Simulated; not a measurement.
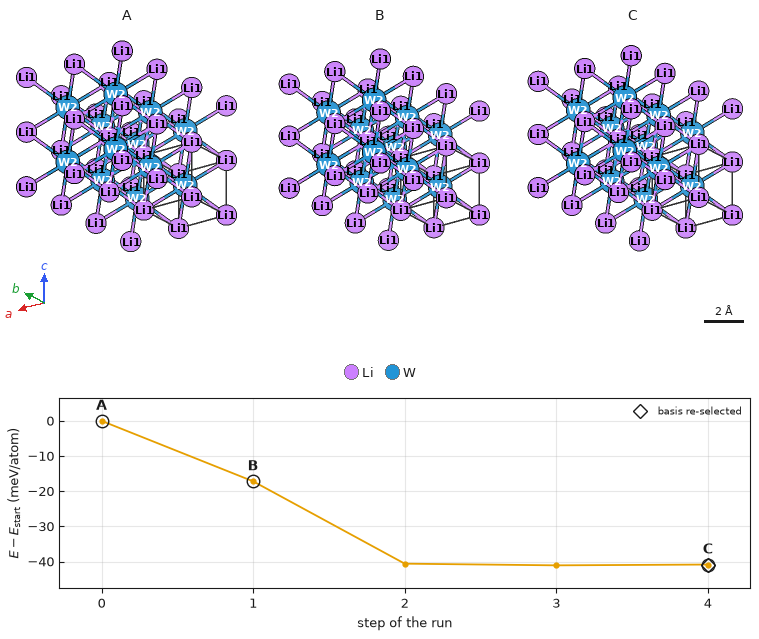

Frames of a relaxation of solid LiW (built on the caesium chloride_221 type) (coarse preliminary run), marked on the history of the run. Style: ball-and-stick. Shown: the cell of the calculation, repeated 2 × 3 × 2 with one cell outlined, from a free direction.

Case: caesium chloride type (Pm-3m, No. 221).

Method: DFT PBE, scalar-relativistic, plane waves, PAW. Set-up: plane-wave cutoff 420 eV; k-point mesh 6 × 6 × 6; occupations gaussian; smearing width 0.1 eV; no spin polarisation; cell and atoms relaxed; force threshold 0.04 eV/Å; at most 70 steps.

Describe the path.

Answer. The energy falls by 40.9 meV per atom in 3 accepted moves (4 points after the start). All forces vanish by symmetry, so only the cell relaxes. The pressure goes from −10.09 to −0.13 GPa. At 1 point the geometry stayed and the basis and grid were re-selected for the new cell (energy shift of 0.2 meV per atom at most each time). The atoms keep their places relative to the cell (all moves are under 0.005 Å). The volume changes by −8.2 %, with a = b = c 3.068 → 2.982 Å (−2.8 %). Among the contacts that change: W2–W2 3.068 → 2.982 Å, Li1–W2 2.657 → 2.582 Å. The space group stays Pm-3m (No. 221). From step 0 to 1: volume −13.9 %, energy −17.2 meV per atom. From step 1 to 4: volume +6.6 %, energy −23.7 meV per atom.

Timing: the PBE cell relaxation behind this (2 atoms in its input) needed 3.4 s of wall time on one thread of Arm Neoverse V2, with a peak memory of 0.27 GiB. Command: `dft run input.yaml --threads 1 --pin off --max-ram 2560MiB --backend cpu --events-out ev --progress --plain --runs-dir out`. The host was shared with other jobs. The program was a development build.
